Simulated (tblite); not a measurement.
Geometry relaxation, with input and output: C₄H₁₄SSi₃ (part 1 of 2)

System: C₄H₁₄SSi₃.
Method: GFN2-xTB geometry optimisation, gas phase (tblite 0.8.0).

It belongs to a series of runs on one base structure; here: C replaced by Si.

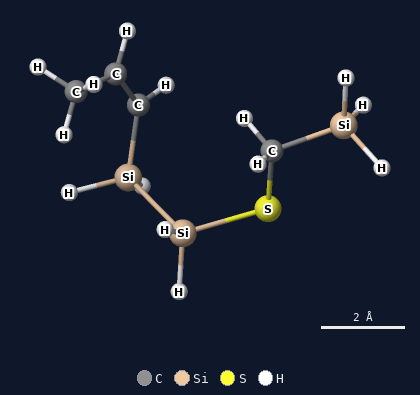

The structure as given in the input (ball-and-stick view, seen at a tilt).

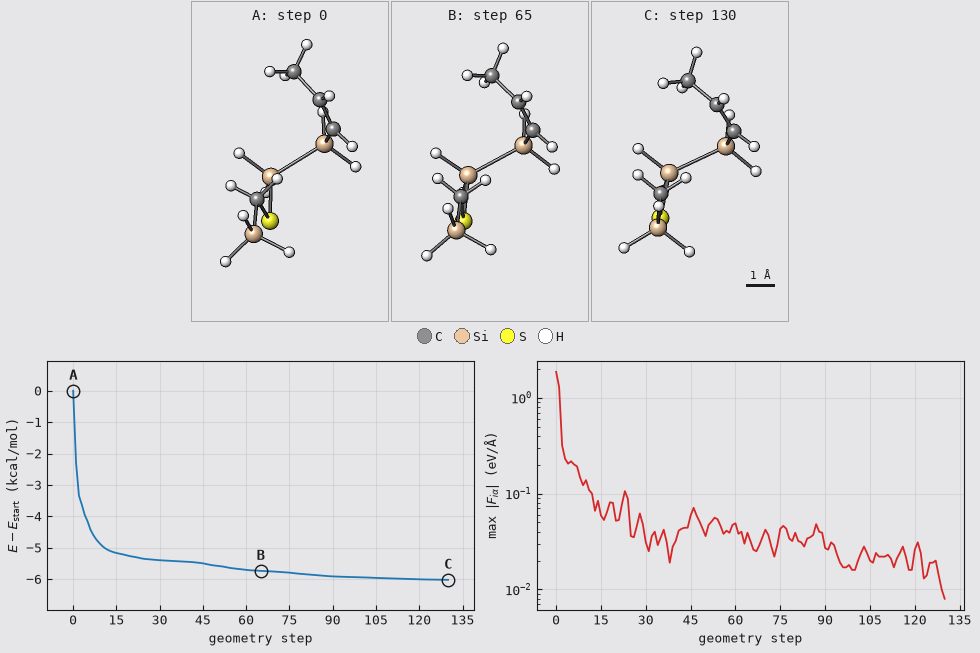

Frames of the relaxation (ball-and-stick view, seen at an oblique angle) above the curves, on which the letters mark them (steps are counted from 0).

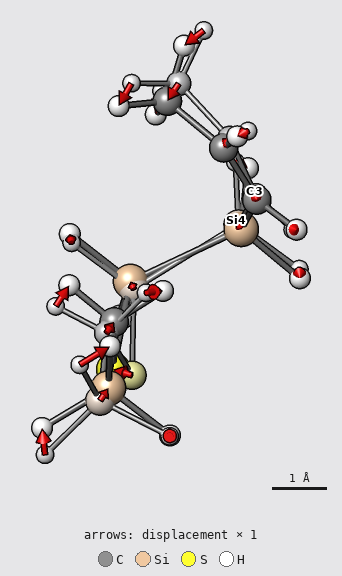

Start (faint) and end (solid) with the displacements as red arrows, at true length (ball-and-stick view, seen at an oblique angle). The two geometries are laid on each other by the best rigid fit. Over 130 geometry steps the energy falls by 6.02 kcal/mol. The largest force component goes from 1.9 to 0.008 eV/Å. The atom that moves furthest after the best rigid fit is H22 (0.67 Å). By element the largest moves are H 0.67 Å, S 0.40 Å, C 0.40 Å, Si 0.29 Å. Among the contacts that change: C3–Si4 1.824 → 1.888 Å, C7–Si8 1.854 → 1.902 Å, C2–C3 1.362 → 1.328 Å, Si8–H20 1.490 → 1.460 Å. Among the angles that change: S6–Si5–H17 108.1° → 100.8°, Si4–Si5–H17 111.3° → 116.0°, Si5–S6–C7 104.1° → 99.5°. (Atoms are counted from 1 in the order of the input.)

The input and output of the run follow.

The input
```
{"job": {"kind": "relax", "xc": "GFN2-xTB", "basis": "xTB"}, "charge": 0, "multiplicity": 1}
C     -2.902000     0.832700    -0.748200
C     -2.146300    -0.391200    -1.122700
C     -1.494200    -1.258800    -0.299100
Si    -1.334700    -1.244000     1.518100
Si     0.367500     0.170600     2.198600
S      2.223000    -0.274800     1.191200
C      2.054100     0.539500    -0.429200
Si     3.598700     0.290300    -1.424400
H     -2.460100     1.703000    -1.237700
H     -3.948500     0.739100    -1.089600
H     -2.936000     1.030100     0.325400
H     -2.119500    -0.608000    -2.181700
H     -1.004100    -2.104800    -0.743300
H     -2.618600    -0.838700     2.142900
H     -1.050400    -2.632800     1.973000
H      0.028200     1.585500     1.877100
H      0.599900     0.071000     3.659500
H      1.870800     1.600200    -0.277500
H      1.192700     0.118800    -0.948000
H      3.851800    -1.154300    -1.688200
H      4.782800     0.890800    -0.769100
H      3.434400     0.954800    -2.747200
```

The first line tells a small driver script what to run in tblite; the rest is the geometry in Å.

Run as:
```bash
OMP_NUM_THREADS=1 python <driver script> task.json out
```

Log
```
step      E/eV     max force
  0    -655.77140    2.491
  1    -655.87088    1.977
  2    -655.91629    0.321
  3    -655.92873    0.261
  4    -655.94279    0.220
  5    -655.95184    0.221
  6    -655.96325    0.267
  7    -655.97074    0.223
  8    -655.97675    0.166
  9    -655.98137    0.157
 10    -655.98554    0.139
 11    -655.98878    0.134
 12    -655.99115    0.124
 13    -655.99296    0.100
 14    -655.99442    0.099
 15    -655.99551    0.066
 16    -655.99635    0.072
 17    -655.99715    0.081
 18    -655.99812    0.104
 19    -655.99918    0.090
 20    -656.00006    0.065
 21    -656.00074    0.064
 22    -656.00147    0.086
 23    -656.00234    0.115
 24    -656.00320    0.095
 25    -656.00376    0.040
 26    -656.00408    0.036
 27    -656.00439    0.049
 28    -656.00480    0.065
 29    -656.00522    0.049
 30    -656.00552    0.035
 31    -656.00573    0.031
 32    -656.00594    0.043
 33    -656.00618    0.048
 34    -656.00645    0.037
 35    -656.00670    0.040
 36    -656.00691    0.043
 37    -656.00710    0.032
 38    -656.00726    0.027
 39    -656.00743    0.039
 40    -656.00765    0.051
 41    -656.00795    0.052
 42    -656.00834    0.046
 43    -656.00876    0.047
 44    -656.00922    0.048
 45    -656.00980    0.073
 46    -656.01062    0.080
 47    -656.01155    0.069
 48    -656.01226    0.067
 49    -656.01275    0.056
 50    -656.01312    0.050
 51    -656.01358    0.050
 52    -656.01426    0.059
 53    -656.01508    0.061
 54    -656.01587    0.056
 55    -656.01648    0.046
 56    -656.01692    0.043
 57    -656.01732    0.049
 58    -656.01778    0.046
 59    -656.01833    0.059
 60    -656.01887    0.059
 61    -656.01927    0.039
 62    -656.01952    0.042
 63    -656.01974    0.038
 64    -656.01998    0.048
 65    -656.02024    0.039
 66    -656.02042    0.029
 67    -656.02057    0.028
 68    -656.02073    0.030
 69    -656.02097    0.037
 70    -656.02128    0.044
 71    -656.02161    0.038
 72    -656.02186    0.035
 73    -656.02206    0.026
 74    -656.02230    0.038
 75    -656.02266    0.057
 76    -656.02313    0.057
 77    -656.02361    0.049
 78    -656.02401    0.042
 79    -656.02435    0.040
 80    -656.02469    0.049
 81    -656.02505    0.038
 82    -656.02540    0.041
 83    -656.02573    0.034
 84    -656.02606    0.049
 85    -656.02641    0.046
 86    -656.02676    0.052
 87    -656.02708    0.057
 88    -656.02738    0.045
 89    -656.02764    0.051
 90    -656.02785    0.038
 91    -656.02802    0.032
 92    -656.02817    0.034
 93    -656.02832    0.029
 94    -656.02849    0.026
 95    -656.02862    0.021
 96    -656.02871    0.018
 97    -656.02879    0.020
 98    -656.02889    0.020
 99    -656.02899    0.018
100    -656.02909    0.023
101    -656.02921    0.028
102    -656.02938    0.031
103    -656.02959    0.032
104    -656.02981    0.029
105    -656.02997    0.024
106    -656.03009    0.025
107    -656.03022    0.031
108    -656.03036    0.027
109    -656.03053    0.031
110    -656.03070    0.028
111    -656.03085    0.030
112    -656.03098    0.029
113    -656.03108    0.019
114    -656.03117    0.027
115    -656.03127    0.025
116    -656.03146    0.028
117    -656.03156    0.022
118    -656.03165    0.021
119    -656.03174    0.019
120    -656.03184    0.026
121    -656.03197    0.032
122    -656.03208    0.027
123    -656.03214    0.019
124    -656.03219    0.016
125    -656.03224    0.023
126    -656.03232    0.024
127    -656.03241    0.023
128    -656.03249    0.019
129    -656.03254    0.010
130    -656.03257    0.010
```

Trajectory as extended XYZ (Å, eV, eV/Å), 22 of the 131 frames kept, from step=0 to step=130
```
22
Properties=species:S:1:pos:R:3:forces:R:3 step=0 energy=-655.77140
C    -2.9020    0.8327   -0.7482   -0.4070   0.0480   0.1290
C    -2.1463   -0.3912   -1.1227    0.9470  -1.2740   1.0350
C    -1.4942   -1.2588   -0.2991   -1.1470   1.1990  -1.8580
Si   -1.3347   -1.2440    1.5181   -0.0870  -0.0410   1.5460
Si    0.3675    0.1706    2.1986   -0.4490   0.3520   0.2340
S     2.2230   -0.2748    1.1912    0.1760  -0.0230   0.2890
C     2.0541    0.5395   -0.4292   -0.8550   0.1640   0.2490
Si    3.5987    0.2903   -1.4244    1.4470  -0.3610  -1.0200
H    -2.4601    1.7030   -1.2377   -0.0850  -0.0500  -0.0420
H    -3.9485    0.7391   -1.0896    0.4260   0.0690  -0.0030
H    -2.9360    1.0301    0.3254    0.1910  -0.2160  -0.1050
H    -2.1195   -0.6080   -2.1817   -0.0670   0.1180  -0.1580
H    -1.0041   -2.1048   -0.7433    0.1170  -0.1500  -0.4520
H    -2.6186   -0.8387    2.1429    0.2150  -0.0740  -0.0530
H    -1.0504   -2.6328    1.9730   -0.1240   0.2360  -0.1380
H     0.0282    1.5855    1.8771    0.2710  -0.2970   0.0960
H     0.5999    0.0710    3.6595    0.1880   0.0750  -0.4910
H     1.8708    1.6002   -0.2775   -0.1030   0.0610   0.1480
H     1.1927    0.1188   -0.9480   -0.0900  -0.0170   0.1000
H     3.8518   -1.1543   -1.6882   -0.1480   0.4350   0.1830
H     4.7828    0.8908   -0.7691   -0.3330  -0.1410  -0.0430
H     3.4344    0.9548   -2.7472   -0.0820  -0.1140   0.3540
22
Properties=species:S:1:pos:R:3:forces:R:3 step=6 energy=-655.96325
C    -2.8961    0.8170   -0.7427   -0.0450   0.0140   0.0130
C    -2.1385   -0.4105   -1.1210   -0.0610   0.0840  -0.0930
C    -1.5208   -1.2641   -0.3125    0.0210  -0.0320  -0.1930
Si   -1.3494   -1.2395    1.5606   -0.1290  -0.0460  -0.1440
Si    0.3373    0.1887    2.1981    0.0610  -0.0030  -0.0830
S     2.2186   -0.2524    1.2211    0.0640   0.0510  -0.1070
C     2.0507    0.5405   -0.4353   -0.1750  -0.0080   0.2010
Si    3.6416    0.2808   -1.4590   -0.1250   0.0100   0.1030
H    -2.4691    1.6880   -1.2402    0.0910   0.0040   0.0240
H    -3.9237    0.7384   -1.0999   -0.0230  -0.0530   0.0570
H    -2.9038    0.9912    0.3296    0.0360  -0.0670   0.0120
H    -2.1294   -0.5828   -2.1959    0.0510  -0.0220   0.0620
H    -1.0104   -2.0880   -0.8010   -0.0020  -0.0440   0.0330
H    -2.6260   -0.8418    2.1635   -0.0310  -0.0030   0.0660
H    -1.0704   -2.6244    1.9622   -0.0460  -0.0260   0.0100
H     0.0684    1.5866    1.8843    0.0400   0.1820  -0.0230
H     0.6494    0.0875    3.6154    0.1530   0.0310   0.0370
H     1.8536    1.5983   -0.2546    0.0300  -0.0580  -0.0450
H     1.1733    0.1129   -0.9258    0.0930  -0.0020   0.0610
H     3.8441   -1.1484   -1.6711    0.0040  -0.0320   0.0170
H     4.7700    0.8837   -0.7576    0.0130  -0.0040   0.0280
H     3.4203    0.9577   -2.7383   -0.0200   0.0230  -0.0350
22
Properties=species:S:1:pos:R:3:forces:R:3 step=12 energy=-655.99115
C    -2.8941    0.8116   -0.7396    0.0360  -0.0650  -0.0050
C    -2.1431   -0.4090   -1.1443    0.0600  -0.0860  -0.0130
C    -1.5295   -1.2745   -0.3448    0.0060  -0.0090   0.0080
Si   -1.3766   -1.2390    1.5348    0.1000   0.0730   0.0090
Si    0.3335    0.2050    2.1800    0.0310  -0.0340  -0.0360
S     2.2343   -0.2386    1.2329   -0.0640   0.0240  -0.0070
C     2.0369    0.5397   -0.4122   -0.0080   0.0140  -0.0390
Si    3.6209    0.2821   -1.4447   -0.0290   0.0090   0.0400
H    -2.4524    1.6824   -1.2259   -0.0440   0.0220   0.0430
H    -3.9263    0.7289   -1.0829    0.0140   0.0560   0.0440
H    -2.8802    0.9540    0.3377   -0.0090  -0.0010  -0.0130
H    -2.1207   -0.5742   -2.2165   -0.0040   0.0210  -0.0560
H    -1.0137   -2.0999   -0.8273   -0.0390   0.0070   0.0330
H    -2.6364   -0.8454    2.1893    0.0390   0.0020  -0.0530
H    -1.1000   -2.6230    1.9555   -0.0260   0.0350  -0.0310
H     0.1064    1.6254    1.8836    0.0150  -0.0240  -0.0110
H     0.7196    0.1075    3.5846   -0.0060   0.0090  -0.0170
H     1.8437    1.6005   -0.2517   -0.0320  -0.0500   0.0020
H     1.1675    0.0983   -0.9002    0.0120   0.0110   0.0600
H     3.8369   -1.1461   -1.6542   -0.0240  -0.0300   0.0090
H     4.7570    0.8753   -0.7462   -0.0040   0.0140   0.0240
H     3.4060    0.9587   -2.7281   -0.0240   0.0010   0.0080
22
Properties=species:S:1:pos:R:3:forces:R:3 step=19 energy=-655.99918
C    -2.8849    0.8021   -0.7359    0.0070   0.0050   0.0060
C    -2.1373   -0.4146   -1.1604    0.0360  -0.0330   0.0170
C    -1.5253   -1.2786   -0.3582    0.0030   0.0000   0.0010
Si   -1.3605   -1.2212    1.5185    0.0260   0.0060   0.0060
Si    0.3471    0.2116    2.1719   -0.0060  -0.0060   0.0120
S     2.2401   -0.2339    1.2310    0.0360  -0.0340   0.0750
C     2.0255    0.5391   -0.4068    0.0100   0.0170  -0.0800
Si    3.6121    0.2802   -1.4340   -0.0270   0.0150   0.0000
H    -2.4566    1.6869   -1.2059    0.0370   0.0240   0.0000
H    -3.9219    0.7372   -1.0646   -0.0180  -0.0300  -0.0080
H    -2.8661    0.9283    0.3424    0.0190  -0.0060   0.0290
H    -2.1170   -0.5717   -2.2342   -0.0260  -0.0030  -0.0250
H    -1.0212   -2.1197   -0.8232   -0.0080   0.0280  -0.0430
H    -2.6199   -0.8357    2.1694   -0.0220   0.0560  -0.0100
H    -1.1142   -2.6076    1.9388    0.0330  -0.0220  -0.0030
H     0.1229    1.6308    1.8741    0.0040   0.0030  -0.0140
H     0.7362    0.1159    3.5740   -0.0200   0.0000   0.0190
H     1.8217    1.5970   -0.2489   -0.0100  -0.0010   0.0040
H     1.1544    0.0897   -0.8806   -0.0100  -0.0140  -0.0170
H     3.8192   -1.1528   -1.6405   -0.0160   0.0320   0.0180
H     4.7462    0.8784   -0.7297   -0.0510  -0.0220  -0.0130
H     3.3889    0.9580   -2.7173    0.0040  -0.0160   0.0260
22
Properties=species:S:1:pos:R:3:forces:R:3 step=25 energy=-656.00376
C    -2.8731    0.7982   -0.7298    0.0060   0.0050   0.0070
C    -2.1292   -0.4160   -1.1684   -0.0220   0.0140  -0.0010
C    -1.5163   -1.2806   -0.3684    0.0180   0.0000  -0.0160
Si   -1.3450   -1.2123    1.5092   -0.0150  -0.0190  -0.0320
Si    0.3618    0.2153    2.1734   -0.0260   0.0050   0.0130
S     2.2550   -0.2322    1.2364   -0.0180   0.0050   0.0010
C     2.0112    0.5348   -0.4057   -0.0130  -0.0070   0.0340
Si    3.5942    0.2814   -1.4286    0.0040  -0.0050  -0.0170
H    -2.4473    1.6916   -1.1881    0.0070  -0.0200   0.0020
H    -3.9123    0.7296   -1.0544    0.0180   0.0130   0.0100
H    -2.8453    0.9058    0.3510   -0.0090   0.0260  -0.0060
H    -2.1279   -0.5732   -2.2434    0.0000  -0.0080   0.0160
H    -1.0260   -2.1243   -0.8412    0.0310  -0.0060  -0.0090
H    -2.6089   -0.7982    2.1420    0.0360  -0.0070  -0.0070
H    -1.1041   -2.6027    1.9246    0.0020   0.0160   0.0140
H     0.1358    1.6324    1.8592    0.0150  -0.0160   0.0120
H     0.7302    0.1214    3.5824   -0.0100   0.0120  -0.0100
H     1.7993    1.5899   -0.2454   -0.0150   0.0180   0.0000
H     1.1419    0.0771   -0.8744   -0.0160  -0.0260   0.0150
H     3.7978   -1.1510   -1.6225    0.0000  -0.0200  -0.0060
H     4.7211    0.8764   -0.7174    0.0070   0.0120   0.0090
H     3.3768    0.9559   -2.7106   -0.0010   0.0080  -0.0300
22
Properties=species:S:1:pos:R:3:forces:R:3 step=31 energy=-656.00573
C    -2.8658    0.7976   -0.7245   -0.0010   0.0020  -0.0040
C    -2.1281   -0.4177   -1.1708   -0.0020   0.0070  -0.0040
C    -1.5050   -1.2831   -0.3800    0.0040  -0.0040   0.0020
Si   -1.3375   -1.2134    1.4958    0.0060  -0.0050   0.0170
Si    0.3580    0.2143    2.1761    0.0250   0.0180  -0.0020
S     2.2535   -0.2298    1.2439    0.0100   0.0140  -0.0230
C     2.0010    0.5318   -0.4009   -0.0010  -0.0180   0.0170
Si    3.5835    0.2815   -1.4296   -0.0070  -0.0050   0.0080
H    -2.4363    1.6892   -1.1820    0.0020  -0.0080  -0.0100
H    -3.9053    0.7325   -1.0470    0.0000   0.0230  -0.0040
H    -2.8387    0.9083    0.3560    0.0130  -0.0040  -0.0080
H    -2.1356   -0.5754   -2.2453   -0.0050   0.0140   0.0000
H    -1.0147   -2.1248   -0.8567    0.0180   0.0010  -0.0080
H    -2.5940   -0.7832    2.1286   -0.0060  -0.0210  -0.0020
H    -1.0973   -2.5979    1.9257   -0.0030  -0.0120   0.0060
H     0.1466    1.6308    1.8578   -0.0130   0.0170   0.0090
H     0.7224    0.1291    3.5857   -0.0100   0.0000   0.0070
H     1.7824    1.5872   -0.2448   -0.0120  -0.0230  -0.0040
H     1.1333    0.0625   -0.8623   -0.0030   0.0030   0.0100
H     3.7879   -1.1533   -1.6175   -0.0030   0.0110  -0.0110
H     4.7073    0.8780   -0.7123   -0.0060   0.0040  -0.0120
H     3.3719    0.9550   -2.7157   -0.0050  -0.0140   0.0150
22
Properties=species:S:1:pos:R:3:forces:R:3 step=37 energy=-656.00710
C    -2.8597    0.7980   -0.7231    0.0030   0.0080  -0.0020
C    -2.1276   -0.4193   -1.1722    0.0100  -0.0080   0.0000
C    -1.4943   -1.2843   -0.3878   -0.0020   0.0160   0.0060
Si   -1.3266   -1.2161    1.4900    0.0160   0.0130   0.0020
Si    0.3628    0.2214    2.1775   -0.0150  -0.0180  -0.0040
S     2.2599   -0.2246    1.2493   -0.0050   0.0080   0.0310
C     1.9910    0.5237   -0.3959   -0.0030   0.0060  -0.0240
Si    3.5727    0.2794   -1.4272   -0.0050   0.0000  -0.0020
H    -2.4249    1.6847   -1.1840    0.0200   0.0170  -0.0060
H    -3.9004    0.7464   -1.0432   -0.0060  -0.0130  -0.0020
H    -2.8274    0.9097    0.3565    0.0070   0.0010   0.0120
H    -2.1428   -0.5708   -2.2474    0.0110  -0.0130  -0.0090
H    -0.9983   -2.1207   -0.8703   -0.0140   0.0200   0.0120
H    -2.5856   -0.7858    2.1181   -0.0080  -0.0160  -0.0020
H    -1.0939   -2.5997    1.9297    0.0090   0.0020  -0.0130
H     0.1479    1.6387    1.8628   -0.0070   0.0050   0.0030
H     0.7126    0.1352    3.5905    0.0050  -0.0010   0.0060
H     1.7635    1.5779   -0.2455    0.0030  -0.0030  -0.0010
H     1.1224    0.0482   -0.8493    0.0060  -0.0170  -0.0010
H     3.7797   -1.1535   -1.6204    0.0020  -0.0050   0.0010
H     4.6955    0.8823   -0.7137   -0.0080  -0.0030  -0.0040
H     3.3633    0.9485   -2.7145   -0.0190   0.0030  -0.0020
22
Properties=species:S:1:pos:R:3:forces:R:3 step=43 energy=-656.00876
C    -2.8476    0.8057   -0.7246    0.0180  -0.0130  -0.0080
C    -2.1231   -0.4154   -1.1765    0.0190   0.0080   0.0040
C    -1.4812   -1.2724   -0.3913    0.0110  -0.0200  -0.0060
Si   -1.3113   -1.2149    1.4859   -0.0410  -0.0100  -0.0110
Si    0.3616    0.2287    2.1847   -0.0030   0.0260   0.0270
S     2.2639   -0.2059    1.2669    0.0120  -0.0080  -0.0030
C     1.9782    0.5101   -0.3918    0.0040  -0.0050   0.0220
Si    3.5559    0.2744   -1.4292    0.0010  -0.0030  -0.0080
H    -2.4012    1.6869   -1.1879   -0.0440   0.0040   0.0170
H    -3.8909    0.7571   -1.0392    0.0310   0.0260   0.0000
H    -2.8070    0.9132    0.3563   -0.0040   0.0140  -0.0320
H    -2.1419   -0.5756   -2.2511   -0.0010   0.0180   0.0180
H    -0.9851   -2.1051   -0.8767    0.0100  -0.0360   0.0010
H    -2.5815   -0.8062    2.1033   -0.0180   0.0090   0.0180
H    -1.0793   -2.5999    1.9213    0.0280  -0.0010  -0.0220
H     0.1410    1.6470    1.8737   -0.0090  -0.0080   0.0030
H     0.7025    0.1408    3.5997    0.0080  -0.0020   0.0060
H     1.7401    1.5626   -0.2507   -0.0160   0.0090  -0.0280
H     1.1143    0.0160   -0.8340    0.0010  -0.0050   0.0090
H     3.7720   -1.1570   -1.6242    0.0030  -0.0040   0.0030
H     4.6756    0.8864   -0.7199    0.0060   0.0000  -0.0020
H     3.3344    0.9428   -2.7148   -0.0170   0.0020  -0.0060
22
Properties=species:S:1:pos:R:3:forces:R:3 step=50 energy=-656.01312
C    -2.8078    0.8230   -0.7306    0.0000   0.0120   0.0090
C    -2.0943   -0.4046   -1.1852   -0.0140   0.0330  -0.0020
C    -1.4444   -1.2594   -0.4036   -0.0270   0.0000  -0.0030
Si   -1.2936   -1.2117    1.4764   -0.0010  -0.0130  -0.0090
Si    0.3526    0.2488    2.2134    0.0040   0.0220   0.0100
S     2.2704   -0.1583    1.3110   -0.0190   0.0220  -0.0350
C     1.9494    0.4767   -0.3755   -0.0060  -0.0140   0.0180
Si    3.5138    0.2614   -1.4367    0.0000  -0.0030   0.0110
H    -2.3652    1.7064   -1.1935    0.0160  -0.0250  -0.0060
H    -3.8541    0.7915   -1.0360    0.0160  -0.0360  -0.0050
H    -2.7583    0.9326    0.3493   -0.0010   0.0020   0.0000
H    -2.1329   -0.5733   -2.2576    0.0340   0.0360   0.0030
H    -0.9507   -2.0946   -0.8888   -0.0180  -0.0150   0.0040
H    -2.5864   -0.8514    2.0823    0.0320   0.0040   0.0010
H    -1.0200   -2.5995    1.8797    0.0100   0.0040   0.0030
H     0.1158    1.6659    1.9034   -0.0050  -0.0250   0.0160
H     0.6872    0.1531    3.6305   -0.0060   0.0050  -0.0190
H     1.6724    1.5255   -0.2839   -0.0140  -0.0010   0.0110
H     1.1004   -0.0679   -0.7854   -0.0170  -0.0060   0.0010
H     3.7561   -1.1669   -1.6309   -0.0030   0.0140  -0.0020
H     4.6307    0.8943   -0.7416    0.0140   0.0040  -0.0200
H     3.2484    0.9278   -2.7169    0.0060  -0.0220   0.0130
```

The GFN2-xTB geometry optimisation behind this (22 atoms in its input) took 4.8 s on one thread of Intel Xeon at 2.5 GHz, with a peak memory of 0.18 GiB. The host was shared, so the time is rough.
